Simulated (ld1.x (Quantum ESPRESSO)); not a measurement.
## Ge: pseudopotential generation

System: germanium (Ge, Z = 32), core [Ne], reference valence 3s2 3p6 3d10 4s2 4p0 (an ion of charge +2), valence charge 22.
Method: PAW potential, PBE, scalar-relativistic, made with ld1.x (Quantum ESPRESSO) 7.5.

## Input
```
 &input
   title='Ge', zed=32., rel=1, dft='PBE', iswitch=3,
   config='[Ar] 3d10 4s2 4p0',
   nld=3, rlderiv=1.30, eminld=-16.0, emaxld=5.0, deld=0.04
 /
 &inputp
   pseudotype=3, lpaw=.true., tm=.true., lloc=-1, rcloc=0.70,
   nlcc=.true., new_core_ps=.true., rcore=0.70,
   which_augfun='PSQ', rmatch_augfun=0.70,
   file_pseudopw='Ge.UPF', file_wfcaegen='ae.wfc', file_wfcncgen='nc.wfc', file_beta='beta', file_chi='chi', file_wfcusgen='us.wfc'
 /
6
3S  1  0   2.00   0.00  0.85  1.10  0.0
4S  2  0   2.00   0.00  0.85  1.10  0.0
3P  2  1   6.00   0.00  0.90  0.90  0.0
4P  3  1   0.00   0.00  0.90  0.90  0.0
3D  3  2  10.00   0.00  0.95  1.20  0.0
3D  3  2   0.00  -3.00  0.95  1.20  0.0
 &test
   configts(1)='3s2 3p6 3d10 4s2 4p0'
 /
```

Hardware: 1 CPU thread, shared host.

Command:
```bash
ld1.x < Ge.in > Ge.out
```

## Output
```
     Program LD1 v.7.5
     --------------------------- All-electron run ----------------------------

     Ge
     scalar relativistic calculation

     atomic number is 32.00
     dft =PBE   lsd =0 sic =0 latt =0  beta=0.20 tr2=1.0E-14
     Exchange-correlation= PBE
                           (   1   4   3   4   0   0   0)
     mesh =1207 r(mesh) = 100.41023 a.u. xmin = -7.00 dx = 0.01250
     1 Ry =  13.60569312 eV, c = 137.03599908

     n l     nl                  e(Ry)          e(Ha)          e(eV)
     1 0     1S 1( 2.00)      -807.1191      -403.5596    -10981.4155
     2 0     2S 1( 2.00)      -102.2947       -51.1473     -1391.7899
     2 1     2P 1( 6.00)       -89.5755       -44.7878     -1218.7370
     3 0     3S 1( 2.00)       -13.8503        -6.9251      -188.4427
     3 1     3P 1( 6.00)        -9.9644        -4.9822      -135.5722
     3 2     3D 1(10.00)        -3.6157        -1.8078       -49.1941
     4 0     4S 1( 2.00)        -2.1498        -1.0749       -29.2490
     4 1     4P 1( 0.00)        -1.4557        -0.7279       -19.8060

     final scf error:  5.5E-15 reached in  37 iterations

     Etot =   -4195.988126 Ry,   -2097.994063 Ha,  -57089.326796 eV

     Ekin =    4272.100700 Ry,    2136.050350 Ha,   58124.891112 eV
     Encl =  -10069.298069 Ry,   -5034.649034 Ha, -136999.779490 eV
     Eh   =    1759.247521 Ry,     879.623760 Ha,   23935.781897 eV
     Exc  =    -158.038278 Ry,     -79.019139 Ha,   -2150.220315 eV

     normalization and overlap integrals

     s(1S/1S) =  1.000000  <r> =   0.0470  <r2> =    0.0030  r(max) =   0.0309
     s(2S/2S) =  1.000000  <r> =   0.2100  <r2> =    0.0520  r(max) =   0.1754
     s(2P/2P) =  1.000000  <r> =   0.1837  <r2> =    0.0414  r(max) =   0.1418
     s(3S/3S) =  1.000000  <r> =   0.6242  <r2> =    0.4494  r(max) =   0.5402
     s(3P/3P) =  1.000000  <r> =   0.6469  <r2> =    0.4926  r(max) =   0.5402
     s(3D/3D) =  1.000000  <r> =   0.7316  <r2> =    0.6832  r(max) =   0.5012
     s(4S/4S) =  1.000000  <r> =   1.9415  <r2> =    4.2902  r(max) =   1.6641
     s(4P/4P) =  1.000000  <r> =   2.3327  <r2> =    6.2352  r(max) =   1.9823

     ------------------------ End of All-electron run ------------------------

     --------------------- Generating PAW atomic setup --------------------

      Generating local potential from pseudized AE potential:
      Matching radius rcloc =   0.7000

      Local pseudo, rcloc= 0.694 Estimated cut-off energy=    50.34 Ry

      Computing core charge for nlcc:

       r > 0.70 : true rho core
      Core charge pseudized with two Bessel functions
      Integrated core pseudo-charge :   0.17
      Wfc-us  3S rcutus= 1.088  Estimated cut-off energy=    46.40 Ry
      Wfc-us  4S rcutus= 1.088  Estimated cut-off energy=    95.71 Ry
      Wfc-us  3D rcutus= 1.202  Estimated cut-off energy=    81.64 Ry
      Wfc-us  3D rcutus= 1.202  Estimated cut-off energy=    89.95 Ry

 %%%%%%%%%%%%%%%%%%%%%%%%%%%%%%%%%%%%%%%%%%%%%%%%%%%%%%%%%%%%%%%%%%%%%%%%%%%%%%
     Error in routine invmat (3):
     error in DGETRF
 %%%%%%%%%%%%%%%%%%%%%%%%%%%%%%%%%%%%%%%%%%%%%%%%%%%%%%%%%%%%%%%%%%%%%%%%%%%%%%

     stopping ...
```

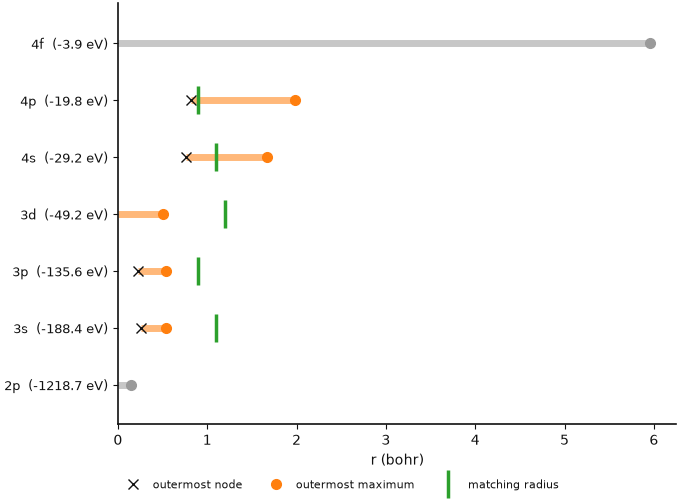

Fig. 1: Outer shells of the all-electron reference atom: each bar runs from the outermost node (or the nucleus) to the outermost maximum of u(r); the tick is the radius chosen for the pseudo-wave. Shells without a tick have no pseudo-wave of their own. Levels, nodes and maxima are from ld1.x, scalar-relativistic.

- Radii against the shells: 3s: 1.10 bohr, outside the maximum; 3p: 0.90 bohr, outside the maximum; 3d: 1.20 bohr, outside the maximum; 4s: 1.10 bohr, between node and maximum; 4p: 0.90 bohr, between node and maximum.

## What the run reported

- outcome: ended with an error
- wall time: 0.64 s

## Diagnosis

The generator stopped with the message “invmat: error in DGETRF”. In words: the matrix B = ⟨φ|χ⟩ of the projectors is singular.
